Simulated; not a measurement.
# AlBr2H2N: atomisation energy in Python

How much energy holds AlBr2H2N together? Wanted for AlBr2H2N: an atomisation energy. SMILES: [NH2][Al]([Br])[Br].

Computed with an electronic-structure code, driven from Python. Level of theory: PBE/def2-TZVP.

## Step 1: Starting point

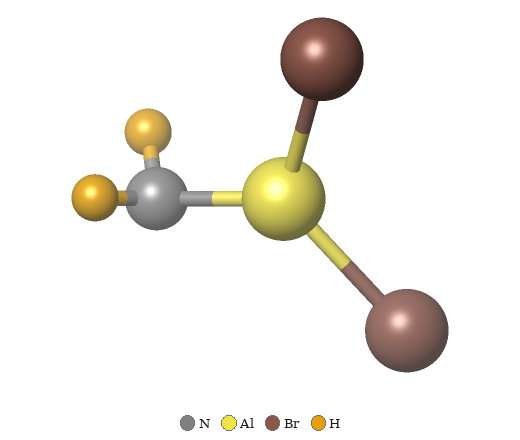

The structure that the script starts from, seen from a chosen angle (nitrogen grey, aluminium yellow, bromine brown, hydrogen amber).

No structure file is read: the coordinates are typed or built in the script.

## Step 2: The script

albr2h2n_tae.py

```python
from collections import Counter
import logging
import sys

import dft as az

logging.basicConfig(stream=sys.stdout, format='%(levelname)s %(message)s')
logger = logging.getLogger('calc')
logger.setLevel(logging.INFO)


def total_energy(molecule, charge=0, unpaired=0):
    calc = (
        molecule.calculation()
        .basis(gaussian='def2-TZVP')
        .functional('PBE')
    )
    if charge:
        calc = calc.charge(charge)
    if unpaired:
        calc = calc.spin('collinear', total=unpaired)
    return calc.run().report['free_energy_ev']


def main() -> None:
    geometry_ang = [
        ('N', (-0.392, 1.1231, -0.1623)),
        ('Al', (-0.0158, -0.6925, -0.0499)),
        ('Br', (1.9514, -1.3729, 1.0225)),
        ('Br', (-1.4015, -2.2994, -0.9822)),
        ('H', (-0.4614, 1.5313, 0.7844)),
        ('H', (0.3615, 1.6463, -0.6586)),
    ]
    mol = az.Crystal.molecule()
    for symbol, xyz in geometry_ang:
        mol = mol.atom(symbol, xyz)

    unpaired = {'N': 3, 'Al': 1, 'Br': 1, 'H': 1}
    counts = Counter(site.symbol for site in mol.cartesian_sites)
    atom_energy = {s: total_energy(az.Crystal.molecule().atom(s, (0, 0, 0)), 0, unpaired[s]) for s in counts}
    whole = total_energy(mol, 0, 0)
    for s, e in atom_energy.items():
        logger.info(f'{s:2s} x{counts[s]}  {e:14.5f} eV')
    logger.info(f'AlBr2H2N: {whole:.5f} eV')
    split = sum(counts[s] * e for s, e in atom_energy.items()) - whole
    logger.info(f'atomisation energy (no zero-point term): {96.485332 * split:.1f} kJ/mol, {split / sum(counts.values()):.3f} eV an atom')


if __name__ == '__main__':
    main()
```

## Step 3: What the engine is handed

The package turns the script's settings into the engine's input (first run):

```yaml
crystal:
  periodic: [false, false, false]
  atoms:
    - { symbol: "N", position_ang: [0.0, 0.0, 0.0] }
basis:
  gaussian:
    orbitals: def2-TZVP
hamiltonian:
  xc: pbe
magnetization:
  spin_polarized: true
  initial_magnetization: 3.0
```

## Step 4: Launch

Started as:

```bash
> python albr2h2n_tae.py
```

Log:

```text
INFO N  x1     -1483.89518 eV
INFO Al x1     -6591.34854 eV
INFO Br x2    -70034.50860 eV
INFO H  x2       -13.59523 eV
INFO AlBr2H2N: -148190.87924 eV
INFO atomisation energy (no zero-point term): 1874.5 kJ/mol, 3.238 eV an atom
```

Run time: 7.5 s. Hardware: 1 thread of Arm Neoverse V1, shared host; peak memory 0.28 GiB.

## Step 5: Inputs of later runs

The engine's inputs for some of the other runs:

Run 2, against run 1:

```diff
@@ -4 +4 @@
-    - { symbol: "N", position_ang: [0.0, 0.0, 0.0] }
+    - { symbol: Al, position_ang: [0.0, 0.0, 0.0] }
@@ -12 +12 @@
-  initial_magnetization: 3.0
+  initial_magnetization: 1.0
```

Run 3, against run 1:

```diff
@@ -4 +4 @@
-    - { symbol: "N", position_ang: [0.0, 0.0, 0.0] }
+    - { symbol: Br, position_ang: [0.0, 0.0, 0.0] }
@@ -12 +12 @@
-  initial_magnetization: 3.0
+  initial_magnetization: 1.0
```

Run 4, against run 1:

```diff
@@ -4 +4 @@
-    - { symbol: "N", position_ang: [0.0, 0.0, 0.0] }
+    - { symbol: H, position_ang: [0.0, 0.0, 0.0] }
@@ -12 +12 @@
-  initial_magnetization: 3.0
+  initial_magnetization: 1.0
```

## Step 6: The engine's runs

One row for each of the 5 runs:

```
run    system  unpaired or total moment   energy (eV)  <S²>  SCF cycles  CPU time (s)
  1         N                         3    -1483.8952  3.75          10          0.14
  2        Al                         1    -6591.3485  0.76          42           0.8
  3        Br                         1   -70034.5086  0.75          35           1.1
  4         H                         1      -13.5952  0.75           8          0.05
  5  AlBr2H2N                   not set  -148190.8792  0.00          17           4.9
```

Totals carry meaning only in balanced differences at one level of theory.

## Step 7: Outcome

| quantity | value |
| --- | --- |
| atomisation energy, no zero point | 1874.5 kJ/mol |
| runs compared | 5 |

In words: Zero-point motion and spin-orbit terms of the atoms are left out, and both would lower it. 1874.5 kJ/mol from the electronic energies, without the zero-point term. Notes:
- The geometry is a force-field or estimated start, not a minimum of this method, and the basis set is short of its limit. All parts are taken at fixed geometry, without zero-point energy.
- The spin-orbit lowering of heavy atoms is left out.
